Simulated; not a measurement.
# Layer-resolved density of states of Y₂CO₂ MXene monolayer

The density of states of Y₂CO₂ MXene monolayer, projected onto the atoms of each layer (PBE-D3(BJ), 18 × 18 k-points in the plane). Symbols along the top name the layers, the dashed line is the Fermi level. The brightest or darkest 1 % of values share one colour.

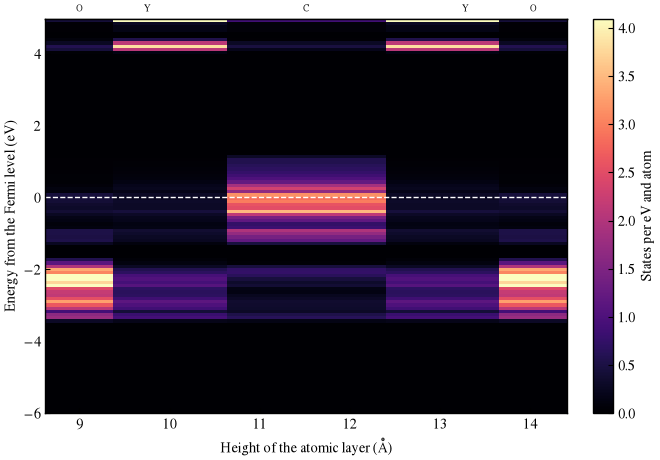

Within 1 eV of the Fermi level the C layer at 11.5 Å has the most states, 1.70 per eV and atom, and the O layers at 9.0 and 14.0 Å the fewest, 0.19. The sheet is a model: the run doesn't tell whether it can be made.

Values given without a source come from calculations.

Measured cost: 12 s on 2 threads of Intel Xeon Platinum 8488C (Sapphire Rapids), shared host (SCF, bands and DOS, PBE-D3(BJ), Y2CO2, 5 atoms, k-mesh 18×18×1, cutoff 420 eV).
